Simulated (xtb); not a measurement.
Si2H3SCl2: geometry relaxation (part 1 of 3)

Si2H3SCl2, multiplicity 2, computed with GFN2-xTB (xtb 6.7.1 later snapshot).

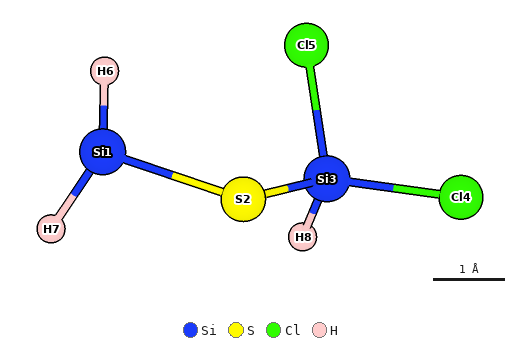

The structure as given in the input (ball-and-stick view, seen at a tilt; atoms are numbered from 1 in the order of the input). Bond lengths as drawn: Cl–Si 1.99 to 2.07 Å, H–Si 1.34 to 1.51 Å and S–Si 2.12 to 2.19 Å.

## The input (start.xyz)
```
8

Si     0.24484     1.61324     1.30626
S      0.19198    -0.57725     1.39820
Si    -0.12224    -1.20710    -0.60459
Cl     0.14180    -3.17876    -0.70600
Cl     1.19945    -0.24162    -1.87127
H      0.97226     2.06276     0.26924
H     -1.16050     2.17264     1.31642
H     -1.37571    -0.85916    -1.11426
```

Hardware: 1 thread of Arm Neoverse V2, 24 GiB of memory available, shared host.

Run as:
```bash
xtb start.xyz --gfn 2 --uhf 1 -o lax | tee run.log
```

## The program's output
```
* xtb version 6.7.1
   ID    Z sym.   atoms
    1   14 Si     1, 3
    2   16 S      2
    3   17 Cl     4, 5
    4    1 H      6-8

           -------------------------------------------------
          |                Calculation Setup                |
           -------------------------------------------------

          program call               : xtb start.xyz --gfn 2 --uhf 1 -o lax
          coordinate file            : start.xyz
          omp threads                :                     1

           -------------------------------------------------
          |                 G F N 2 - x T B                 |
           -------------------------------------------------

      * Hamiltonian:
        H0-scaling (s, p, d)           1.850000    2.230000    2.230000
        zeta-weighting                 0.500000
      * Dispersion:
        s8                             2.700000
        a1                             0.520000
        a2                             5.000000
        s9                             5.000000
      * Repulsion:
        kExp                           1.500000    1.000000
        rExp                           1.000000
      * Coulomb:
        alpha                          2.000000
        third order                    shell-resolved
        anisotropic                    true
        a3                             3.000000
        a5                             4.000000
        cn-shift                       1.200000
        cn-exp                         4.000000
        max-rad                        5.000000

          ...................................................
          :                      SETUP                      :
          :.................................................:
          :  # basis functions                  53          :
          :  # atomic orbitals                  48          :
          :  # shells                           18          :
          :  # electrons                        31          :
          :  max. iterations                   250          :
          :  Hamiltonian                  GFN2-xTB          :
          :  restarted?                      false          :
          :  GBSA solvation                  false          :
          :  PC potential                    false          :
          :  electronic temp.          300.0000000     K    :
          :  accuracy                    1.0000000          :
          :  -> integral cutoff          0.2500000E+02      :
          :  -> integral neglect         0.1000000E-07      :
          :  -> SCF convergence          0.1000000E-05 Eh   :
          :  -> wf. convergence          0.1000000E-03 e    :
          :  Broyden damping             0.4000000          :
          :  net charge                          0          :
          :  unpaired electrons                  1          :
          ...................................................

 iter      E             dE          RMSdq      gap      omega  full diag
   1    -17.3147825 -0.173148E+02  0.953E+00    2.50       0.0  T
   2    -17.4365924 -0.121810E+00  0.449E+00    2.33       1.0  T
   3    -17.4475703 -0.109779E-01  0.336E+00    2.66       1.0  T
   4    -17.4791048 -0.315346E-01  0.169E+00    2.52       1.0  T
   5    -17.4801243 -0.101952E-02  0.111E+00    2.57       1.0  T
   6    -17.4807960 -0.671694E-03  0.359E-01    2.62       1.0  T
   7    -17.4805200  0.276033E-03  0.382E-01    2.61       1.0  T
   8    -17.4810056 -0.485641E-03  0.123E-01    2.62       1.0  T
   9    -17.4810162 -0.105416E-04  0.641E-02    2.63       1.0  T
  10    -17.4810228 -0.663957E-05  0.259E-02    2.63       1.4  T
  11    -17.4810232 -0.377663E-06  0.115E-02    2.63       3.1  T
  12    -17.4810233 -0.149548E-06  0.665E-03    2.63       5.3  T
  13    -17.4810235 -0.129693E-06  0.250E-03    2.63      14.1  T
  14    -17.4810235 -0.120234E-07  0.133E-03    2.63      26.5  T
  15    -17.4810235 -0.444004E-08  0.830E-04    2.63      42.6  T
  16    -17.4810235 -0.194506E-08  0.589E-04    2.63      60.0  T

   *** convergence criteria satisfied after 16 iterations ***

         #    Occupation            Energy/Eh            Energy/eV
      -------------------------------------------------------------
         1        2.0000           -1.0793855             -29.3716
       ...           ...                  ...                  ...
        10        2.0000           -0.4512637             -12.2795
        11        2.0000           -0.4481066             -12.1936
        12        2.0000           -0.4431600             -12.0590
        13        2.0000           -0.4383911             -11.9292
        14        2.0000           -0.4215563             -11.4711
        15        2.0000           -0.3947573             -10.7419
        16        1.0000           -0.3205601              -8.7229 (HOMO)
        17                         -0.2239481              -6.0939 (LUMO)
        18                         -0.2101373              -5.7181
        19                         -0.2018795              -5.4934
        20                         -0.1950509              -5.3076
        21                         -0.1818671              -4.9489
       ...                                ...                  ...
        48                          1.0077860              27.4233
      -------------------------------------------------------------
                  HL-Gap            0.0966121 Eh            2.6289 eV
             Fermi-level           -0.3149564 Eh           -8.5704 eV

 SCC (total)                   0 d,  0 h,  0 min,  0.009 sec
 SCC setup                      ...        0 min,  0.000 sec (  0.538%)
 Dispersion                     ...        0 min,  0.000 sec (  0.182%)
 classical contributions        ...        0 min,  0.000 sec (  0.046%)
 integral evaluation            ...        0 min,  0.001 sec ( 13.300%)
 iterations                     ...        0 min,  0.006 sec ( 62.759%)
 molecular gradient             ...        0 min,  0.002 sec ( 22.002%)
 printout                       ...        0 min,  0.000 sec (  1.080%)

         :::::::::::::::::::::::::::::::::::::::::::::::::::::
         ::                     SUMMARY                     ::
         :::::::::::::::::::::::::::::::::::::::::::::::::::::
         :: total energy             -17.406004548525 Eh    ::
         :: gradient norm              0.104708227706 Eh/a0 ::
         :: HOMO-LUMO gap              2.628947696389 eV    ::
         ::.................................................::
         :: SCC energy               -17.481015825081 Eh    ::
         :: -> isotropic ES            0.041985838924 Eh    ::
         :: -> anisotropic ES         -0.002927570541 Eh    ::
         :: -> anisotropic XC         -0.000139463641 Eh    ::
         :: -> dispersion             -0.009338108324 Eh    ::
         :: repulsion energy           0.075011276556 Eh    ::
         :: add. restraining           0.000000000000 Eh    ::
         :: total charge               0.000000000000 e     ::
         :::::::::::::::::::::::::::::::::::::::::::::::::::::

      -----------------------------------------------------------
     |                   =====================                   |
     |                        A N C O P T                        |
     |                   =====================                   |
     |               Approximate Normal Coordinate               |
     |                Rational Function Optimizer                |
      -----------------------------------------------------------

          ...................................................
          :                      SETUP                      :
          :.................................................:
          :   optimization level               lax          :
          :   max. optcycles                   200          :
          :   ANC micro-cycles                  20          :
          :   degrees of freedom                18          :
          :.................................................:
          :   RF solver                   davidson          :
          :   write xtbopt.log                true          :
          :   linear?                        false          :
          :   energy convergence         0.2000000E-04 Eh   :
          :   grad. convergence          0.2500000E-02 Eh/α :
          :   maximum RF displ.          1.0000000          :
          :   Hlow (freq-cutoff)         0.1000000E-01      :
          :   Hmax (freq-cutoff)         5.0000000          :
          :   S6 in model hess.         20.0000000          :
          ...................................................

generating ANC from exact Hessian ...
Using Lindh-Hessian (1995)
 Shifting diagonal of input Hessian by    1.0426446044608540E-002
 Lowest  eigenvalues of input Hessian
    0.010000    0.010249    0.000000    0.000000    0.000000    0.000000
    0.000000    0.000000    0.011050    0.012279    0.013607    0.015167
    0.017781    0.020226    0.024395    0.029949    0.041224    0.142844
 Highest eigenvalues
    0.178745    0.318945    0.407657    0.426216    0.691211    0.831582

........................................................................
.............................. CYCLE    1 ..............................
........................................................................

 iter      E             dE          RMSdq      gap      omega  full diag
   1    -17.4810235 -0.174810E+02  0.390E-04    2.63       0.0  T
   2    -17.4810235 -0.201840E-09  0.312E-04    2.63     113.2  T
   3    -17.4810235 -0.305029E-09  0.208E-04    2.63     169.9  T
     SCC iter.                  ...        0 min,  0.001 sec
     gradient                   ...        0 min,  0.002 sec
 * total energy  :   -17.4060045 Eh     change       -0.1349836E-08 Eh
   gradient norm :     0.1047086 Eh/α   predicted     0.0000000E+00 (-100.00%)
   displ. norm   :     0.2060597 α      lambda       -0.1479593E-01
   maximum displ.:     0.1147056 α      in ANC's #18, #9, #11, ...

........................................................................
.............................. CYCLE    2 ..............................
........................................................................

 iter      E             dE          RMSdq      gap      omega  full diag
   1    -17.4764315 -0.174764E+02  0.879E-01    2.71       0.0  T
   2    -17.4765159 -0.844199E-04  0.553E-01    2.70       1.0  T
   3    -17.4765388 -0.229024E-04  0.150E-01    2.71       1.0  T
   4    -17.4765341  0.467807E-05  0.563E-02    2.70       1.0  T
   5    -17.4765439 -0.974681E-05  0.588E-02    2.71       1.0  T
   6    -17.4765494 -0.557819E-05  0.308E-02    2.71       1.1  T
   7    -17.4765498 -0.399119E-06  0.222E-02    2.71       1.6  T
   8    -17.4765507 -0.908378E-06  0.893E-03    2.70       4.0  T
   9    -17.4765509 -0.162205E-06  0.416E-03    2.70       8.5  T
  10    -17.4765509 -0.428965E-07  0.320E-03    2.70      11.0  T
  11    -17.4765510 -0.412859E-07  0.191E-03    2.70      18.5  T
  12    -17.4765510 -0.118573E-07  0.930E-04    2.70      38.0  T
  13    -17.4765510 -0.214918E-08  0.461E-04    2.70      76.7  T
     SCC iter.                  ...        0 min,  0.005 sec
     gradient                   ...        0 min,  0.002 sec
 * total energy  :   -17.4144649 Eh     change       -0.8460378E-02 Eh
   gradient norm :     0.0201307 Eh/α   predicted    -0.7712078E-02 (  -8.84%)
   displ. norm   :     0.1497445 α      lambda       -0.1149753E-02
   maximum displ.:     0.0727506 α      in ANC's #7, #8, #6, ...

........................................................................
.............................. CYCLE    3 ..............................
........................................................................

 iter      E             dE          RMSdq      gap      omega  full diag
   1    -17.4761288 -0.174761E+02  0.512E-01    2.67       0.0  T
   2    -17.4761576 -0.288163E-04  0.323E-01    2.66       1.0  T
   3    -17.4761551  0.247055E-05  0.977E-02    2.65       1.0  T
   4    -17.4761626 -0.750201E-05  0.475E-02    2.65       1.0  T
   5    -17.4761653 -0.266066E-05  0.210E-02    2.65       1.7  T
   6    -17.4761664 -0.112758E-05  0.175E-02    2.65       2.0  T
   7    -17.4761669 -0.439654E-06  0.923E-03    2.65       3.8  T
   8    -17.4761670 -0.118791E-06  0.589E-03    2.65       6.0  T
   9    -17.4761670 -0.644343E-07  0.252E-03    2.65      14.0  T
  10    -17.4761671 -0.534505E-08  0.136E-03    2.65      26.1  T
  11    -17.4761671 -0.938289E-09  0.748E-04    2.65      47.3  T
  12    -17.4761671 -0.622549E-09  0.259E-04    2.65     136.3  T
     SCC iter.                  ...        0 min,  0.004 sec
     gradient                   ...        0 min,  0.002 sec
 * total energy  :   -17.4148933 Eh     change       -0.4283745E-03 Eh
   gradient norm :     0.0049521 Eh/α   predicted    -0.5877688E-03 (  37.21%)
   displ. norm   :     0.1344095 α      lambda       -0.4658063E-03
   maximum displ.:     0.0634312 α      in ANC's #5, #3, #7, ...

........................................................................
.............................. CYCLE    4 ..............................
........................................................................

 iter      E             dE          RMSdq      gap      omega  full diag
   1    -17.4758775 -0.174759E+02  0.504E-01    2.68       0.0  T
   2    -17.4759314 -0.539707E-04  0.284E-01    2.70       1.0  T
   3    -17.4759335 -0.204320E-05  0.154E-01    2.70       1.0  T
   4    -17.4759386 -0.509308E-05  0.382E-02    2.71       1.0  T
   5    -17.4759398 -0.121018E-05  0.281E-02    2.71       1.3  T
   6    -17.4759422 -0.241743E-05  0.167E-02    2.71       2.1  T
   7    -17.4759427 -0.517848E-06  0.108E-02    2.71       3.3  T
   8    -17.4759430 -0.319492E-06  0.805E-03    2.71       4.4  T
   9    -17.4759434 -0.314494E-06  0.395E-03    2.71       9.0  T
  10    -17.4759434 -0.601358E-07  0.273E-03    2.71      12.9  T
  11    -17.4759434 -0.163074E-07  0.121E-03    2.71      29.3  T
  12    -17.4759434 -0.220330E-08  0.580E-04    2.71      60.9  T
  13    -17.4759434 -0.101254E-08  0.214E-04    2.71     165.5  T
     SCC iter.                  ...        0 min,  0.004 sec
     gradient                   ...        0 min,  0.002 sec
 * total energy  :   -17.4149108 Eh     change       -0.1745197E-04 Eh
   gradient norm :     0.0052837 Eh/α   predicted    -0.2371090E-03 (1258.64%)
   displ. norm   :     0.0703091 α      lambda       -0.2500795E-03
   maximum displ.:     0.0509259 α      in ANC's #6, #9, #5, ...

........................................................................
.............................. CYCLE    5 ..............................
........................................................................

 iter      E             dE          RMSdq      gap      omega  full diag
   1    -17.4758660 -0.174759E+02  0.279E-01    2.70       0.0  T
   2    -17.4758815 -0.155513E-04  0.153E-01    2.69       1.0  T
   3    -17.4758824 -0.859374E-06  0.862E-02    2.69       1.0  T
   4    -17.4758839 -0.148607E-05  0.181E-02    2.69       2.0  T
   5    -17.4758838  0.464678E-07  0.157E-02    2.68       2.2  T
   6    -17.4758845 -0.688801E-06  0.962E-03    2.69       3.7  T
   7    -17.4758846 -0.142202E-06  0.633E-03    2.69       5.6  T
   8    -17.4758848 -0.141410E-06  0.332E-03    2.69      10.7  T
   9    -17.4758848 -0.413408E-07  0.194E-03    2.69      18.2  T
  10    -17.4758848 -0.837296E-08  0.132E-03    2.69      26.8  T
  11    -17.4758848 -0.296203E-08  0.698E-04    2.69      50.7  T
  12    -17.4758848 -0.131108E-08  0.264E-04    2.69     133.7  T
     SCC iter.                  ...        0 min,  0.004 sec
     gradient                   ...        0 min,  0.002 sec
 * total energy  :   -17.4150343 Eh     change       -0.1235013E-03 Eh
   gradient norm :     0.0006298 Eh/α   predicted    -0.1256578E-03 (   1.75%)
   displ. norm   :     0.0358106 α      lambda       -0.9569121E-05
   maximum displ.:     0.0213575 α      in ANC's #6, #1, #4, ...

........................................................................
.............................. CYCLE    6 ..............................
........................................................................
```

Run time: the xtb run behind this (8 atoms in its input) took 0.07 s of wall time on one thread of Arm Neoverse V2. The machine was shared with other jobs, which can slow a run.
